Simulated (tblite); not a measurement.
**Geometry relaxation, with input and output: C2H5FSi**

- system: C2H5FSi, SMILES FC=C[SiH3]
- method: GFN1-xTB, R-SCC (tblite 0.8.0)

The geometry comes from this level: PBE0-D4/def2-TZVP.

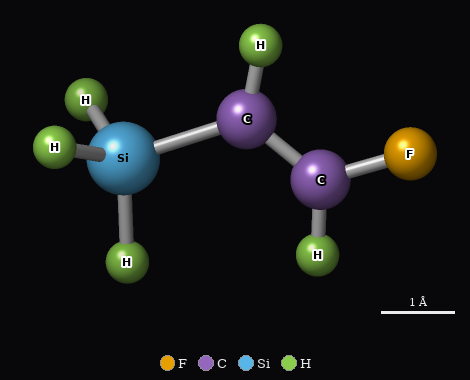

The starting structure (ball-and-stick view, seen at a tilt). Bond lengths as drawn: C–C 1.32 Å, C–F 1.34 Å, C–H 1.09 Å, C–Si 1.85 Å and H–Si 1.49 Å.

The input (calc.py):
```python
import json
import numpy as np
from tblite.interface import Calculator
from tblite.interface import symbols_to_numbers
from scipy.optimize import minimize

symbols = list(map(str, np.loadtxt("molecule.xyz", skiprows=2, usecols=0, dtype=str, ndmin=1)))
numbers = np.array(symbols_to_numbers(symbols))
positions = np.loadtxt("molecule.xyz", skiprows=2, usecols=(1, 2, 3), ndmin=2) / 0.5291772

calculator = Calculator("GFN1-xTB", numbers, positions, charge=0, uhf=0)
calculator.set("verbosity", 0)
calculator.set("accuracy", 0.01)
last, frames, energies, grads = [None], [], [], []

def fun(x):
    calculator.update(x.reshape(-1, 3))
    last[0] = calculator.singlepoint(last[0])
    return float(last[0].get('energy')), last[0].get('gradient').ravel()

def show(x):
    e, g = fun(x)
    frames.append(x.reshape(-1, 3).tolist())
    energies.append(e)
    grads.append(g.reshape(-1, 3).tolist())
    print(f"{len(energies) - 1:4d} {e:16.9f} {np.abs(g).max():12.3e} {np.linalg.norm(g):12.3e}")

print("step      energy/Eh       max grad     grad norm")
show(positions.ravel())
opt = minimize(fun, positions.ravel(), jac=True, method="BFGS", callback=show, options={"gtol": 3e-05, "maxiter": 500})
print("converged:", opt.success, "-", opt.message)
fun(opt.x)
wfn = last[0]
final = opt.x.reshape(-1, 3)
print("final geometry (angstrom)")
for s, p in zip(symbols, final * 0.529177210903):
    print(f"{s:<2} {p[0]:12.6f} {p[1]:12.6f} {p[2]:12.6f}")
print(f"E(total): {wfn.get('energy') * 627.5095:.8f} kcal/mol")
eps = np.atleast_2d(wfn.get("orbital-energies")) * 27.211386
occ = np.atleast_2d(wfn.get("orbital-occupations"))
filled = occ.sum(axis=0) if eps.shape[0] == 1 else occ[0]
homo = np.nonzero(filled > 0.5)[0].max()
print(f"HOMO {eps[0, homo]:.4f} eV")
if homo + 1 < eps.shape[1]:
    print(f"LUMO {eps[0, homo + 1]:.4f} eV, gap {eps[0, homo + 1] - eps[0, homo]:.4f} eV")
mu = wfn.get("dipole") * 2.541746
print(f"|mu|: {np.linalg.norm(mu):.4f} D, components " + " ".join(f"{c:.4f}" for c in mu))
q = wfn.get("charges")
print("Charges:", " ".join(f"{s}{i + 1}={c:+.4f}" for i, (s, c) in enumerate(zip(symbols, q))))
out = {k: np.asarray(wfn.get(k)).tolist() for k in ("energy", "gradient", "charges", "dipole", "orbital-energies", "orbital-occupations")}
out.update(symbols=symbols, positions=(positions * 0.529177210903).tolist(), final=final.tolist(), frames=frames, step_energies=energies, grads=grads, success=bool(opt.success))
json.dump(out, open("results.json", "w"))
```

File molecule.xyz:
```
9
start geometry
F     -1.259900     2.360900     0.506400
C     -0.578300     1.355000    -0.048000
C     -0.336700     0.219900     0.584900
Si     0.614100    -1.145000    -0.228900
H     -0.264200     1.599600    -1.058100
H     -0.716100     0.118100     1.598600
H      1.843700    -1.465600     0.542800
H     -0.206700    -2.381600    -0.316300
H      0.992500    -0.707600    -1.598500
```

Launch command:
```bash
python calc.py
```

What the program printed:
```
step      energy/Eh       max grad     grad norm
   0    -13.891199993    1.313e-02    3.178e-02
   1    -13.891905921    8.437e-03    1.968e-02
   2    -13.892467261    6.791e-03    1.076e-02
   3    -13.892578794    3.278e-03    6.119e-03
   4    -13.892620976    1.859e-03    4.551e-03
   5    -13.892658069    2.447e-03    4.140e-03
   6    -13.892681387    2.066e-03    3.540e-03
   7    -13.892697772    1.066e-03    2.880e-03
   8    -13.892711797    1.393e-03    2.912e-03
   9    -13.892728976    1.516e-03    3.411e-03
  10    -13.892748776    2.061e-03    3.504e-03
  11    -13.892765191    1.725e-03    2.807e-03
  12    -13.892775802    1.157e-03    2.242e-03
  13    -13.892784582    1.156e-03    2.312e-03
  14    -13.892794624    1.243e-03    2.601e-03
  15    -13.892805597    1.020e-03    2.512e-03
  16    -13.892814447    1.139e-03    2.022e-03
  17    -13.892820909    1.178e-03    1.903e-03
  18    -13.892828375    1.184e-03    2.370e-03
  19    -13.892840417    1.628e-03    3.112e-03
  20    -13.892859068    1.745e-03    3.568e-03
  21    -13.892878483    1.277e-03    2.860e-03
  22    -13.892886529    6.947e-04    1.609e-03
  23    -13.892890048    4.211e-04    1.100e-03
  24    -13.892892049    5.970e-04    1.232e-03
  25    -13.892895356    7.767e-04    1.501e-03
  26    -13.892900676    8.417e-04    1.718e-03
  27    -13.892907617    6.834e-04    1.529e-03
  28    -13.892910554    3.807e-04    8.873e-04
  29    -13.892911687    1.759e-04    4.084e-04
  30    -13.892911933    1.577e-04    3.861e-04
  31    -13.892912276    1.511e-04    4.168e-04
  32    -13.892912807    1.808e-04    4.394e-04
  33    -13.892913411    1.505e-04    3.483e-04
  34    -13.892913675    8.136e-05    1.648e-04
  35    -13.892913728    2.886e-05    6.755e-05
converged: True - Optimization terminated successfully.
final geometry (angstrom)
F     -1.274822     2.338225     0.566048
C     -0.587963     1.382616    -0.054474
C     -0.317914     0.220394     0.539712
Si     0.635341    -1.179548    -0.242881
H     -0.307657     1.694834    -1.055900
H     -0.705650     0.132734     1.558194
H      1.815964    -1.468597     0.551983
H     -0.197788    -2.368127    -0.291775
H      1.028889    -0.798831    -1.588007
E(total): -8717.93534709 kcal/mol
HOMO -12.3943 eV
LUMO -7.6956 eV, gap 4.6987 eV
|mu|: 0.6997 D, components 0.3443 -0.2492 -0.5559
Charges: F1=-0.2377 C2=+0.2636 C3=-0.1805 Si4=+0.2464 H5=+0.0370 H6=+0.0721 H7=-0.0647 H8=-0.0647 H9=-0.0716
```

Trajectory as extended XYZ (Å, eV, eV/Å), 11 of the 36 frames kept, from step=0 to step=35:
```
9
Properties=species:S:1:pos:R:3:forces:R:3 step=0 energy=-377.99881
F    -1.2599    2.3609    0.5064    0.1068  -0.1699  -0.0738
C    -0.5783    1.3550   -0.0480   -0.2233   0.6707  -0.1825
C    -0.3367    0.2199    0.5849    0.0977  -0.4712   0.2698
Si    0.6141   -1.1450   -0.2289    0.4629  -0.6750  -0.3891
H    -0.2642    1.5996   -1.0581   -0.0467   0.1152  -0.0111
H    -0.7161    0.1181    1.5986   -0.1074   0.1191   0.1293
H     1.8437   -1.4656    0.5428   -0.4597   0.1282  -0.2777
H    -0.2067   -2.3816   -0.3163    0.2957   0.4664   0.0386
H     0.9925   -0.7076   -1.5985   -0.1260  -0.1835   0.4966
9
Properties=species:S:1:pos:R:3:forces:R:3 step=4 energy=-378.03747
F    -1.2590    2.3586    0.5068    0.0298  -0.0829   0.0173
C    -0.5796    1.3585   -0.0487    0.0173  -0.0272  -0.0123
C    -0.3323    0.2107    0.5842    0.0250  -0.0559   0.0000
Si    0.6293   -1.1673   -0.2416   -0.0705   0.0956   0.0670
H    -0.2674    1.6080   -1.0595   -0.0428   0.0755   0.0216
H    -0.7213    0.1253    1.6033    0.0048   0.0656  -0.0814
H     1.8241   -1.4608    0.5301   -0.0007  -0.0134  -0.0171
H    -0.1932   -2.3620   -0.3151    0.0193  -0.0046  -0.0087
H     0.9877   -0.7174   -1.5766    0.0178  -0.0527   0.0136
9
Properties=species:S:1:pos:R:3:forces:R:3 step=7 energy=-378.03956
F    -1.2570    2.3515    0.5096    0.0001  -0.0494   0.0523
C    -0.5774    1.3547   -0.0498   -0.0126   0.0548  -0.0284
C    -0.3303    0.2076    0.5827   -0.0207   0.0483  -0.0022
Si    0.6260   -1.1632   -0.2379    0.0253  -0.0493  -0.0084
H    -0.2714    1.6160   -1.0583   -0.0050   0.0334  -0.0235
H    -0.7221    0.1321    1.5980   -0.0215   0.0284   0.0210
H     1.8218   -1.4615    0.5271    0.0261  -0.0136   0.0136
H    -0.1898   -2.3601   -0.3157   -0.0112  -0.0302  -0.0020
H     0.9888   -0.7234   -1.5728    0.0195  -0.0225  -0.0225
9
Properties=species:S:1:pos:R:3:forces:R:3 step=10 energy=-378.04095
F    -1.2567    2.3414    0.5194   -0.0726   0.1060   0.0601
C    -0.5768    1.3571   -0.0538    0.0124  -0.0488   0.0225
C    -0.3306    0.2104    0.5804    0.0292  -0.0184  -0.0502
Si    0.6259   -1.1652   -0.2356    0.0240  -0.0320  -0.0229
H    -0.2753    1.6270   -1.0607    0.0027   0.0217  -0.0297
H    -0.7253    0.1415    1.5957   -0.0072   0.0201  -0.0042
H     1.8237   -1.4640    0.5269    0.0135  -0.0095   0.0182
H    -0.1890   -2.3632   -0.3164   -0.0111  -0.0205   0.0079
H     0.9924   -0.7313   -1.5729    0.0090  -0.0186  -0.0016
9
Properties=species:S:1:pos:R:3:forces:R:3 step=14 energy=-378.04220
F    -1.2617    2.3411    0.5317    0.0315  -0.0347  -0.0381
C    -0.5780    1.3601   -0.0542   -0.0269   0.0573   0.0030
C    -0.3280    0.2106    0.5741   -0.0076   0.0257  -0.0092
Si    0.6289   -1.1714   -0.2362   -0.0004  -0.0052   0.0063
H    -0.2799    1.6389   -1.0626   -0.0306   0.0085   0.0639
H    -0.7274    0.1512    1.5902    0.0299  -0.0283  -0.0410
H     1.8270   -1.4676    0.5293   -0.0099  -0.0060   0.0084
H    -0.1896   -2.3685   -0.3156    0.0034   0.0000   0.0139
H     0.9970   -0.7408   -1.5738    0.0107  -0.0172  -0.0072
9
Properties=species:S:1:pos:R:3:forces:R:3 step=18 energy=-378.04312
F    -1.2645    2.3405    0.5390   -0.0274   0.0336   0.0295
C    -0.5814    1.3667   -0.0532    0.0140  -0.0220  -0.0101
C    -0.3255    0.2137    0.5648    0.0053  -0.0077  -0.0044
Si    0.6309   -1.1762   -0.2358   -0.0080   0.0231  -0.0053
H    -0.2883    1.6526   -1.0571    0.0097   0.0354  -0.0609
H    -0.7240    0.1540    1.5794    0.0138  -0.0562   0.0268
H     1.8275   -1.4718    0.5331   -0.0210   0.0014   0.0070
H    -0.1894   -2.3728   -0.3120    0.0043   0.0127   0.0177
H     1.0031   -0.7530   -1.5753    0.0092  -0.0202  -0.0003
9
Properties=species:S:1:pos:R:3:forces:R:3 step=21 energy=-378.04448
F    -1.2708    2.3410    0.5534   -0.0386   0.0513   0.0373
C    -0.5859    1.3792   -0.0556    0.0097  -0.0467   0.0268
C    -0.3222    0.2210    0.5492    0.0251  -0.0657   0.0100
Si    0.6324   -1.1796   -0.2359   -0.0028   0.0355  -0.0297
H    -0.3018    1.6826   -1.0568    0.0214   0.0075  -0.0592
H    -0.7135    0.1418    1.5672    0.0052   0.0002  -0.0125
H     1.8222   -1.4783    0.5411   -0.0068   0.0180   0.0195
H    -0.1877   -2.3761   -0.3011   -0.0208   0.0115   0.0137
H     1.0156   -0.7780   -1.5786    0.0076  -0.0116  -0.0058
9
Properties=species:S:1:pos:R:3:forces:R:3 step=24 energy=-378.04485
F    -1.2728    2.3435    0.5555    0.0130  -0.0307   0.0018
C    -0.5867    1.3801   -0.0548   -0.0004   0.0046  -0.0038
C    -0.3211    0.2202    0.5474   -0.0021   0.0088  -0.0044
Si    0.6329   -1.1787   -0.2379    0.0065  -0.0051  -0.0103
H    -0.3027    1.6858   -1.0581   -0.0018  -0.0158   0.0211
H    -0.7107    0.1373    1.5653   -0.0018   0.0052  -0.0013
H     1.8203   -1.4778    0.5436   -0.0090   0.0208   0.0105
H    -0.1887   -2.3752   -0.2981   -0.0158   0.0178   0.0077
H     1.0178   -0.7816   -1.5800    0.0114  -0.0056  -0.0212
9
Properties=species:S:1:pos:R:3:forces:R:3 step=28 energy=-378.04535
F    -1.2741    2.3389    0.5637    0.0096  -0.0138  -0.0079
C    -0.5873    1.3811   -0.0543   -0.0006   0.0088  -0.0084
C    -0.3185    0.2195    0.5420   -0.0062   0.0196  -0.0059
Si    0.6351   -1.1781   -0.2439   -0.0002  -0.0146   0.0150
H    -0.3056    1.6908   -1.0566   -0.0060  -0.0011   0.0156
H    -0.7072    0.1345    1.5600    0.0004  -0.0073   0.0069
H     1.8150   -1.4713    0.5512    0.0031   0.0087  -0.0066
H    -0.1951   -2.3692   -0.2910   -0.0027   0.0063  -0.0092
H     1.0261   -0.7924   -1.5882    0.0027  -0.0066   0.0006
9
Properties=species:S:1:pos:R:3:forces:R:3 step=32 energy=-378.04542
F    -1.2748    2.3382    0.5660   -0.0045   0.0075   0.0028
C    -0.5880    1.3829   -0.0548   -0.0003  -0.0037   0.0047
C    -0.3180    0.2208    0.5395    0.0024  -0.0093   0.0039
Si    0.6353   -1.1795   -0.2429   -0.0002   0.0054  -0.0044
H    -0.3079    1.6954   -1.0559    0.0029   0.0000  -0.0069
H    -0.7059    0.1335    1.5581    0.0006   0.0005  -0.0020
H     1.8152   -1.4710    0.5518    0.0056   0.0053   0.0014
H    -0.1958   -2.3693   -0.2908   -0.0070  -0.0004  -0.0039
H     1.0283   -0.7974   -1.5881    0.0005  -0.0053   0.0045
9
Properties=species:S:1:pos:R:3:forces:R:3 step=35 energy=-378.04544
F    -1.2748    2.3382    0.5661   -0.0003   0.0007  -0.0003
C    -0.5880    1.3826   -0.0545   -0.0001   0.0001   0.0007
C    -0.3179    0.2204    0.5397   -0.0004  -0.0001   0.0009
Si    0.6353   -1.1796   -0.2429    0.0001   0.0014  -0.0014
H    -0.3077    1.6948   -1.0559    0.0000  -0.0004   0.0003
H    -0.7056    0.1327    1.5582   -0.0006   0.0007   0.0008
H     1.8160   -1.4686    0.5520   -0.0002  -0.0006  -0.0004
H    -0.1978   -2.3681   -0.2918    0.0006  -0.0003   0.0000
H     1.0289   -0.7988   -1.5880    0.0009  -0.0015  -0.0006
```

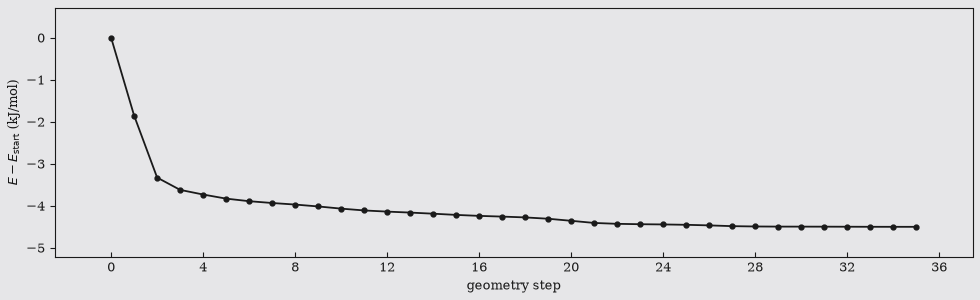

Progress of the relaxation, step by step (steps are counted from 0).

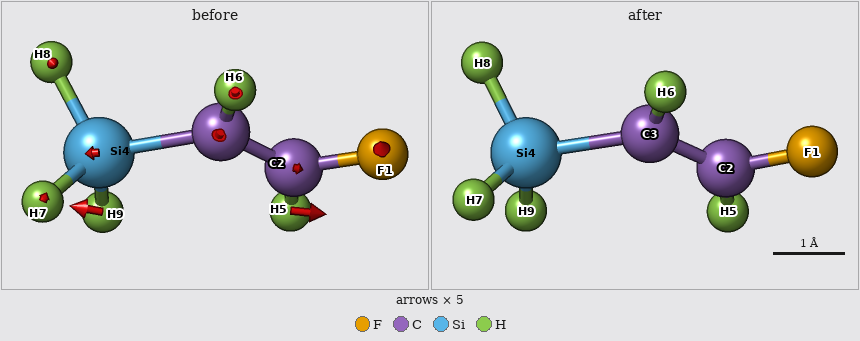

Before (left) and after (right) the relaxation, at one scale (ball-and-stick view, seen at a tilt). The red arrows give the displacements, magnified 5 times. After 35 geometry steps the energy has fallen by 4.50 kJ/mol. The largest force component goes from 0.68 to 0.0015 eV/Å. The largest move after the best rigid fit is that of H5, 0.10 Å. By element the largest moves are H 0.10 Å, F 0.07 Å, C 0.05 Å, Si 0.04 Å. Among the contacts that change: Si4–H7 1.487 → 1.452 Å, C3–Si4 1.852 → 1.866 Å, C2–C3 1.322 → 1.333 Å, F1–C2 1.336 → 1.330 Å. Among the angles that change: C2–C3–Si4 121.1° → 124.8°, C2–C3–H6 117.6° → 114.4°. (Atoms are counted from 1 in the order of the input.)

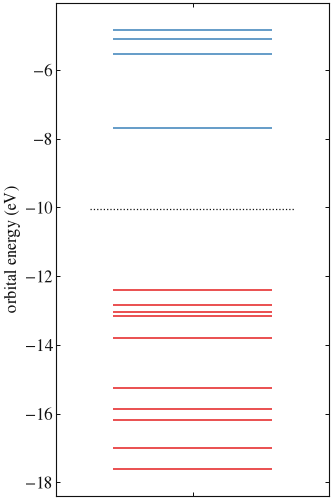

Orbital energies near the frontier; the dotted line parts filled from empty levels, and levels within 0.02 eV of each other stand side by side. Highest filled −12.39 eV, lowest empty −7.70 eV, 4.69 eV apart.

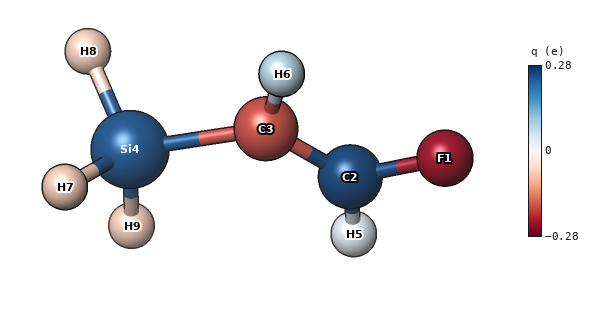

Mulliken charges, as the colour of each atom (ball-and-stick view, seen at a tilt; atoms are numbered from 1 in the order of the input). By element: F −0.24, C −0.18 to +0.26, Si +0.25 and H −0.07 to +0.07 e.

Results in brief:

```tsv
quantity	value
outcome	converged
total energy	−13.892914 hartree
basis functions	31
largest force	0.002 eV/Å
HOMO	−12.39 eV
LUMO	−7.70 eV
dipole moment	0.70 D
hardware	1 thread of Intel Xeon @ 2.70GHz, 189 GiB of memory available, shared host
wall time	1.7 s
peak memory	0.084 GiB
```
